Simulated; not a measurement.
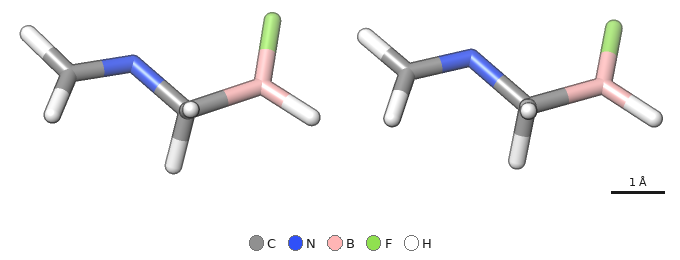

Two geometries of C₂H₅BFN, drawn at one scale. One is the start of a relaxation, the other its converged end. A stick model, seen at a tilt.

Method: RKS r2SCAN-D4/6-31G. (no spin polarisation; force threshold 0.015 eV/Å; at most 40 steps)

> Which geometry has the lower energy?

The right one is the relaxed one. The run was meant to prepare an end point of a later path (torsion) calculation, from a guessed geometry; whether the relaxed structure still is that end point isn't judged here. The largest move after the best rigid fit is that of the F atom, 0.15 Å. Largest moves by element: F 0.15 Å, N 0.12 Å, H 0.11 Å, C 0.10 Å, B 0.06 Å. Among the contacts that change: C–H 1.183 → 1.107 Å, B–F 1.438 → 1.366 Å, C–H 1.158 → 1.089 Å, C–N 1.429 → 1.488 Å. Among the angles between lasting bonds that change: B–C–H 114.1° → 108.0°, C–B–H 117.2° → 121.9°, B–C–H 104.5° → 108.5°. The energy falls by 41.7 kJ/mol in 7 accepted moves (8 points after the start). Largest force component: 2.8 eV/Å at the start, 0.015 eV/Å at the end. The line search rejected the trial step at point 5 of the run, counted from 0. Cost: 13 s on 1 thread of AMD EPYC 9R45 96-Core Processor (Zen 5), with other jobs on the host, peak memory 0.19 GiB.
